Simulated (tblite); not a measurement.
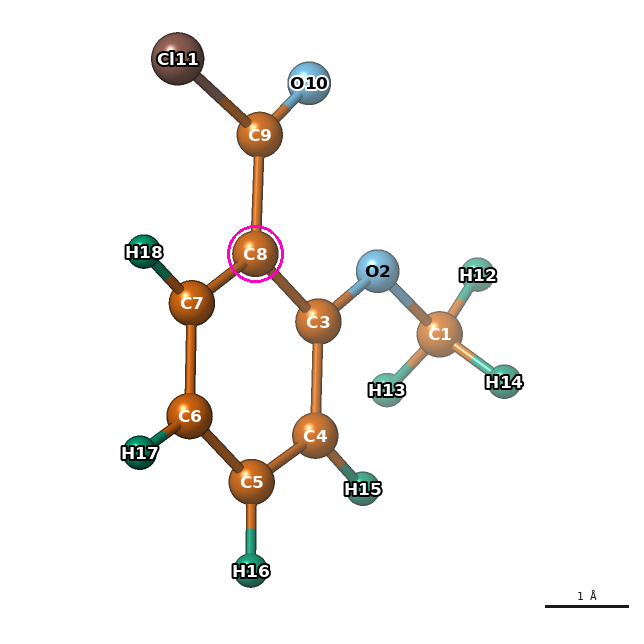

Orthographic view. Depth is shown by fading: the farther an atom, the more it takes the colour of the background. The geometry was computed by an optimisation with GFN2-xTB. A GFN2-xTB frequency run at this geometry shows a minimum.

**Name the neighbours of the circled atom.**

The circled atom is C8; it is bonded to C3, C7, C9.

**Which two atoms are farthest apart in space?**

H12 and H17, 7.06 Å.

**What is the shortest path along bonds from the circled atom to H14?**

C8–C3–O2–C1–H14, 4 bonds; through space the two are 4.06 Å apart.

**Of O2 and C3, which is nearer the viewer?**

C3; the bond to O2 points away from the viewer, so it looks shorter than its 1.34 Å.
